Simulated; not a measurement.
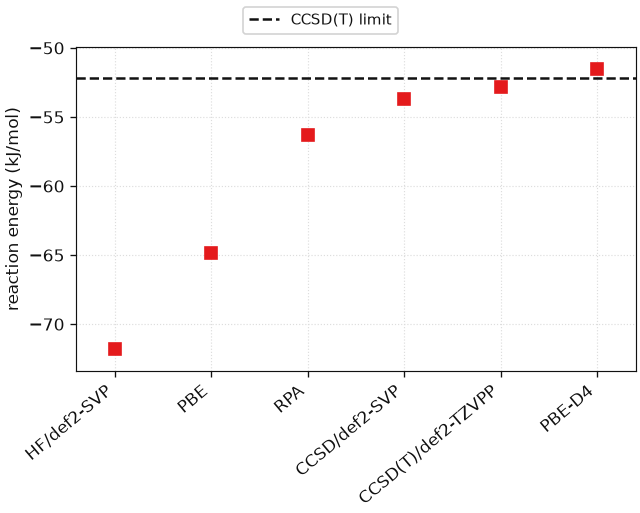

Electronic reaction energy of Si₃NH₆Cl ([SiH3]N([SiH3])[Si]Cl) [singlet] + HF (F) → SiClF (F[Si]Cl) [singlet] + Si₂NH₇ ([SiH3]N[SiH3]) (SMILES in brackets) at several levels (functionals in def2-TZVPP unless a basis is named), isolated molecules at PBE0-D4 triple-zeta geometries, minima by their frequencies, no zero-point or thermal terms. The line is frozen-core CCSD(T) at the basis limit (MP2 extrapolated from triple and quadruple zeta, plus CCSD(T) less MP2 in a smaller set). RPA holds a correlation term that converges slowly with the basis, so part of the distance to the limit is basis error. No dispersion term is added to PBE. The distance of HF/def2-SVP, CCSD/def2-SVP and CCSD(T)/def2-TZVPP to the limit includes basis error.

Question: What range do the values span, the line included?

Answer: From −71.8 kJ/mol (HF/def2-SVP) to −51.5 kJ/mol (PBE-D4).

Question: Give the values.

Answer:
```csv
level,kJ/mol,less CCSD(T) limit
HF/def2-SVP,−71.8,−19.6
PBE,−64.9,−12.6
RPA,−56.3,−4.1
CCSD/def2-SVP,−53.7,−1.5
CCSD(T)/def2-TZVPP,−52.9,−0.7
PBE-D4,−51.5,0.7
CCSD(T) limit,−52.2,0.0
```

Note: one conformer of each flexible molecule.
